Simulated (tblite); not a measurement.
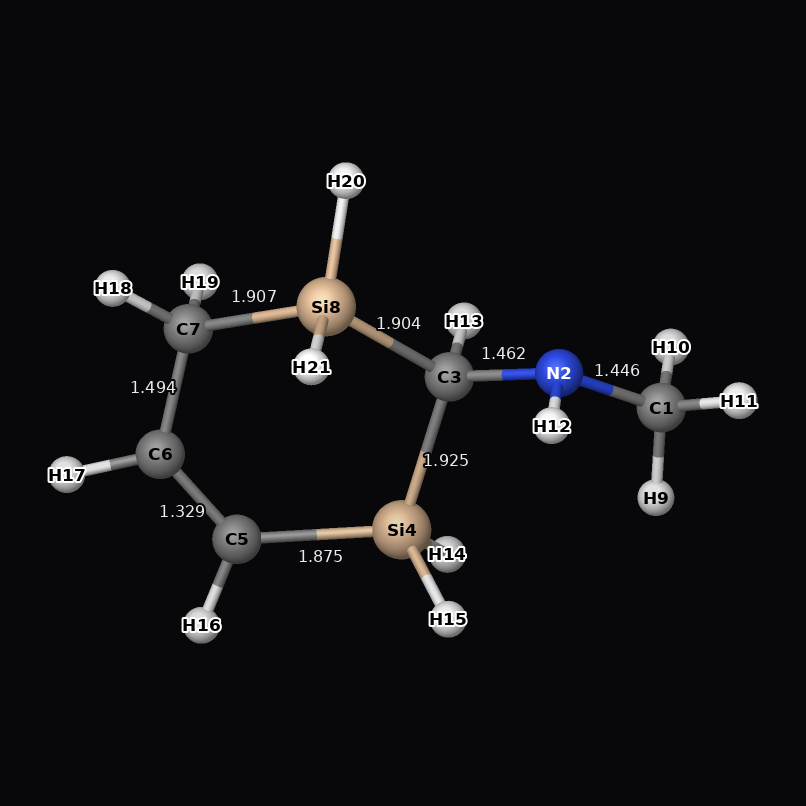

Bond lengths are marked in Å; every bond is drawn as one stick. Computed geometry: GFN2-xTB optimisation. A GFN2-xTB frequency run at this geometry shows a minimum.

### Which of the marked bonds are single, double, triple or aromatic?

C1–N2 single; N2–C3 single; C3–Si4 single; C3–Si8 single; Si4–C5 single; C5–C6 double; C6–C7 single; C7–Si8 single.

### Give the structure as SMILES.

CN[C@H]1[SiH2]C=CC[SiH2]1

Run time: the GFN2-xTB harmonic vibrations run behind this (21 atoms in its input) needed 1.2 s (wall time) on one thread of Intel Xeon Platinum 8375C, with a peak memory of 0.18 GiB. The host was shared, so the time is rough.
